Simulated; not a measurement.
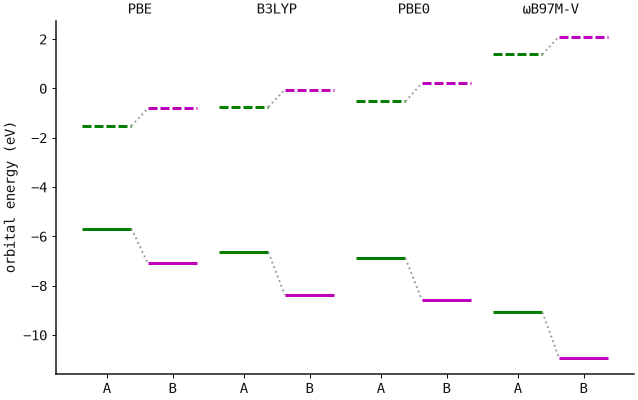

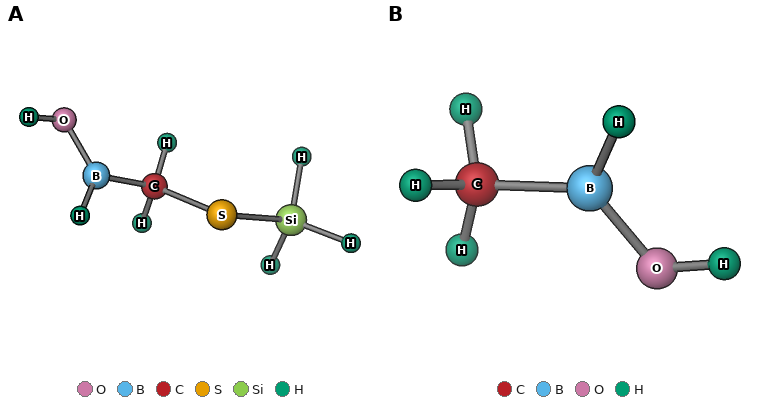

One change: A, CH₇BOSSi (SMILES OBCS[SiH3]), becomes B, CH₅BO (SMILES CBO). SiH₃S (bound through S) on C is replaced by H. HOMO (solid) and LUMO (dashed) computed in def2-TZVPP at PBE0-D4/def2-TZVP geometries, both minima by their frequencies, gas phase. Empty levels above zero depend strongly on the basis.

**What does the change do to HOMO and LUMO?**

PBE: the HOMO falls by 1.41 eV, the LUMO rises by 0.71 eV, and the separation goes from 4.16 to 6.29 eV. B3LYP: the HOMO falls by 1.73 eV, the LUMO rises by 0.70 eV, and the separation goes from 5.90 to 8.33 eV. PBE0: the HOMO falls by 1.68 eV, the LUMO rises by 0.74 eV, and the separation goes from 6.36 to 8.78 eV. ωB97M-V: the HOMO falls by 1.84 eV, the LUMO rises by 0.72 eV, and the separation goes from 10.46 to 13.02 eV.

**Do the functionals agree on the effect?**

They agree on the direction for both levels; the HOMO shift lies between −1.84 and −1.41 eV and the LUMO shift between 0.70 and 0.74 eV, while the separations themselves differ by up to 6.7 eV between functionals.

Caveats: one conformer of each flexible molecule.
